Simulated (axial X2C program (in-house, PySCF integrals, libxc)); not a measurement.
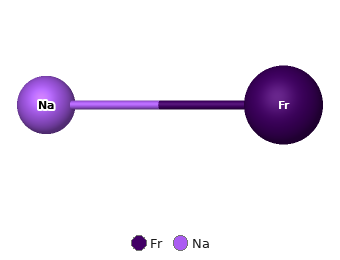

The molecule at the reference distance of 3.879 Å.

## FrNa: relativistic diatomic calculation

System: FrNa, single determinant with Ω = 0.
Method: PBE0, two-component X2C with atomic mean-field Coulomb and Gaunt terms, Fr dyall-cv3z, Na dyall-cv3z (cores contracted) (axial X2C program (in-house, PySCF integrals, libxc)).

**Key numbers**

| quantity | value |
| --- | --- |
| outcome | converged |
| bond length rₑ | 3.878 Å |
| ωₑ | 96.30 cm⁻¹ |
| energy at the minimum | −24443.01028 hartree |
| depth below the fragments | 0.56 eV |
| hardware | 2 threads of Arm Neoverse V1, 24 GiB of memory available, shared host |
| wall time | 6.4 s (CPU time 13 s) |

**Input**
```
{"zs": [87, 11], "q": 0, "bas": ["dyall-cv3z", "dyall-cv3z"], "levels": ["PBE0", "HF", "M06", "LDA", "PBEsol"], "cc": true, "r0": 3.78, "thr": -2.0, "nmax": 140}
```

The line is the task of a batch: nuclear charges, charge, bases, the levels to run, a first guess of the distance and further settings. This report covers PBE0 with spin-orbit coupling. The log is that of the reference distance 3.879 Å, started from orbitals converged before.

Launched within a batch (the task file carries these settings):
```bash
python <driver script> task.json out
```

**Output**
```
two-component X2C + atomic mean field  PBE0
basis functions 253  fitting functions 1250  grid points 5090
iter        total energy     max residual
   1     -24443.010274654     2.98e-06
   2     -24443.010274655     3.24e-06
converged
one-electron -33533.18099639  Coulomb 9437.86572281  exact exchange -111.56893983  xc functional -341.69285622  nuclear repulsion 130.55493448  atomic mean-field constant -24.98813951
```

**The points of the curve**

| R (Å) | E (hartree) | dipole (D; origin at the first atom, positive when the second is positive) | highest filled (eV) | lowest empty (eV) |
| --- | --- | --- | --- | --- |
| 3.375 | −24443.005903 | −3.26 | −3.18 | −1.14 |
| 3.530 | −24443.008346 | −3.39 | −3.15 | −1.17 |
| 3.646 | −24443.009482 | −3.49 | −3.13 | −1.19 |
| 3.763 | −24443.010094 | −3.60 | −3.10 | −1.21 |
| 3.879 | −24443.010275 | −3.71 | −3.08 | −1.24 |
| 4.015 | −24443.010056 | −3.84 | −3.05 | −1.28 |
| 4.151 | −24443.009427 | −3.97 | −3.02 | −1.31 |
| 4.325 | −24443.008187 | −4.14 | −2.99 | −1.36 |
| 4.538 | −24443.006188 | −4.34 | −2.95 | −1.42 |
| 4.849 | −24443.002714 | −4.61 | −2.91 | −1.50 |
| 5.275 | −24442.997516 | −4.96 | −2.85 | −1.61 |
| 5.819 | −24442.991106 | −5.32 | −2.79 | −1.74 |

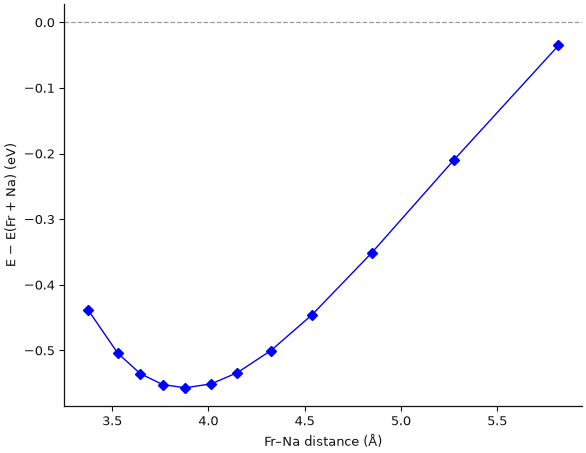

Energy at 12 bond lengths, for one set of occupations held fixed; the line joins the points. A polynomial of degree 6 through 9 points gives rₑ = 3.878 Å, ωₑ = 96.30 cm⁻¹, ωₑxₑ = 0.081 cm⁻¹ and Bₑ = 0.05379 cm⁻¹. The minimum lies 0.56 eV below Fr + Na, each computed as one determinant at the same level.

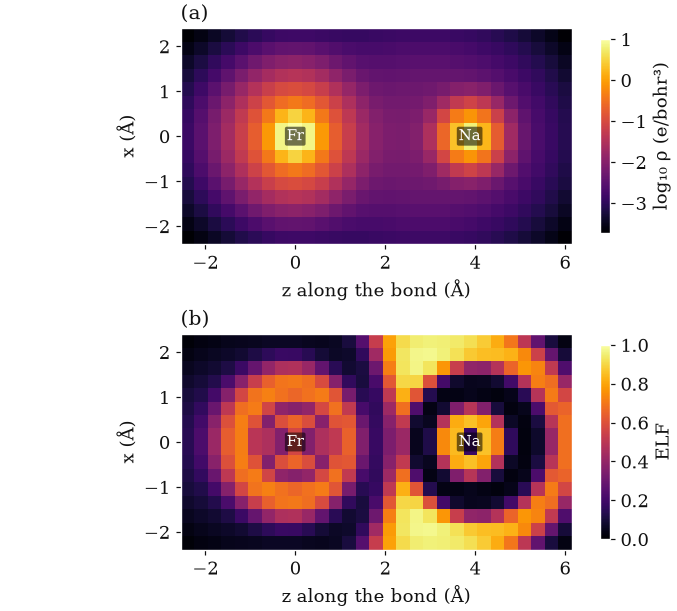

(a) electron density on a logarithmic scale; (b) electron localisation function, in a plane that holds the axis, at 3.88 Å, on points 0.3 Å apart (one half computed, the other mirrored); the structure near the nuclei is finer than these points.

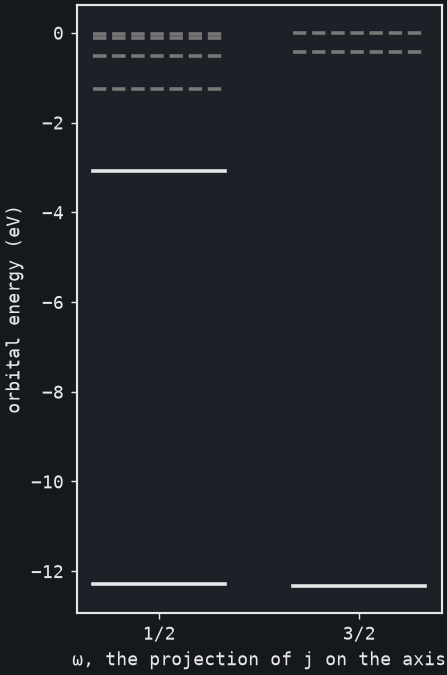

Orbital energies near the frontier at 3.88 Å, filled (solid) and empty (dashed); the Kramers partners at −ω are degenerate and not drawn. The highest filled spinor (1/2; 51 % Na s, 38 % Fr s) lies at −3.08 eV, the lowest empty one (1/2; 33 % Fr s, 29 % Fr p) at −1.24 eV.
